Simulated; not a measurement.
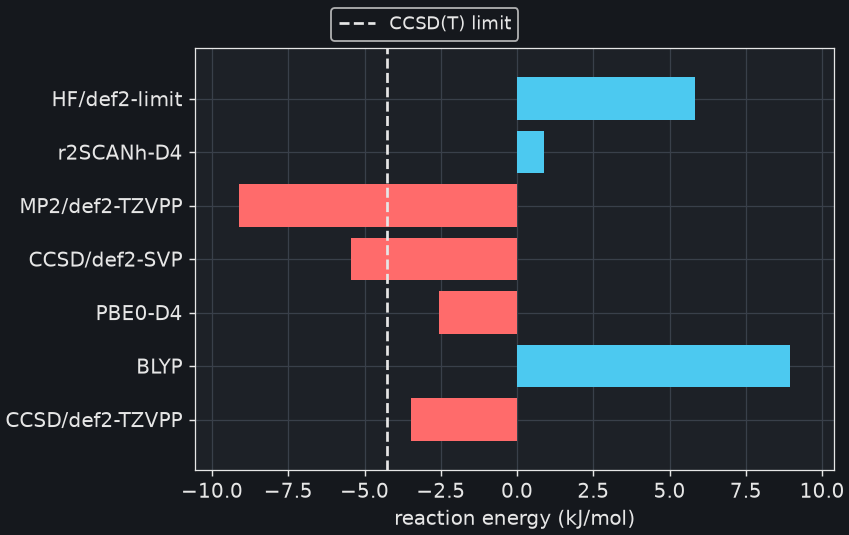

Electronic reaction energy of CH₅FSSi (FC[SiH2]S) + H₂O (O) → CH₆OSSi (OC[SiH2]S) + HF (F) (SMILES in brackets) at several levels (functionals in def2-TZVPP unless a basis is named), isolated molecules at PBE0-D4 triple-zeta geometries, minima by their frequencies, no zero-point or thermal terms. The line is frozen-core CCSD(T) at the basis limit (MP2 extrapolated from triple and quadruple zeta, plus CCSD(T) less MP2 in a smaller set). No dispersion term is added to BLYP. The distance of MP2/def2-TZVPP, CCSD/def2-SVP and CCSD/def2-TZVPP to the limit includes basis error.

Question: What do zero-point energy and temperature add?

Answer: Zero-point change 0.2 kJ/mol; at 298.15 K and 1 bar the CCSD(T) limit plus thermal terms gives an enthalpy of reaction of −4.2 and a free energy of −1.2 kJ/mol (harmonic PBE0-D4 modes, ideal gas).

Question: Give the values.

Answer:
```tsv
level	kJ/mol	less CCSD(T) limit
HF/def2-limit	5.8	10.1
r2SCANh-D4	0.9	5.1
MP2/def2-TZVPP	−9.1	−4.9
CCSD/def2-SVP	−5.4	−1.2
PBE0-D4	−2.5	1.7
BLYP	9.0	13.2
CCSD/def2-TZVPP	−3.5	0.8
CCSD(T) limit	−4.3	0.0
```

Caveats: one conformer of each flexible molecule.
